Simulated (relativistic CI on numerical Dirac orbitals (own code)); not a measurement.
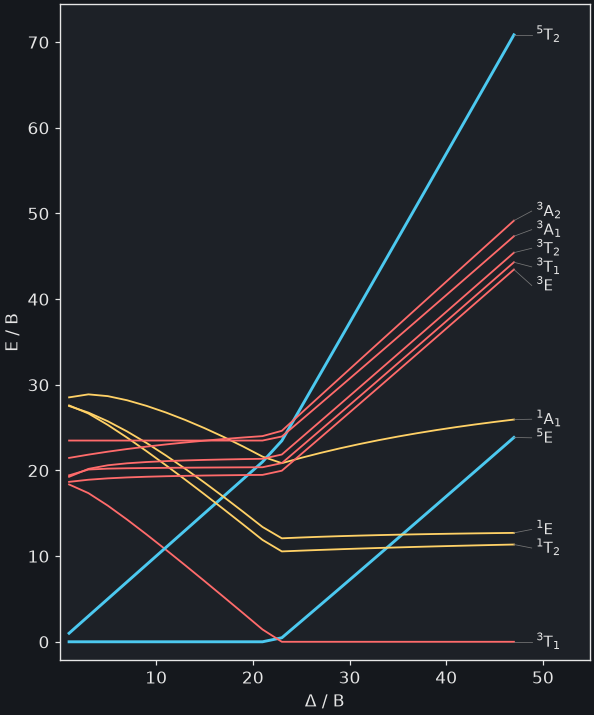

Energies of the terms of d⁴ in an octahedral field as Δ is swept, with B = 610 cm⁻¹, C = 2,210 cm⁻¹. Parametric ligand-field model of a d shell (Racah B and C, crystal field, no spin-orbit coupling), computed by exact diagonalisation. Parity subscripts are left off.

Question: What does the diagram show?

Answer: The ground state changes: ⁵E from Δ/B = 1.00, then ³T₁ from Δ/B = 23.0. This is a change of spin, from S = 2.0 to S = 1.0, between Δ/B = 21.0 and Δ/B = 23.0. At Δ/B = 27.0 the lowest spin-allowed transitions from ³T₁ go to ³E at 14,500 cm⁻¹ (687 nm), ³T₁ at 15,100 cm⁻¹ (663 nm) and ³T₂ at 15,700 cm⁻¹ (636 nm).
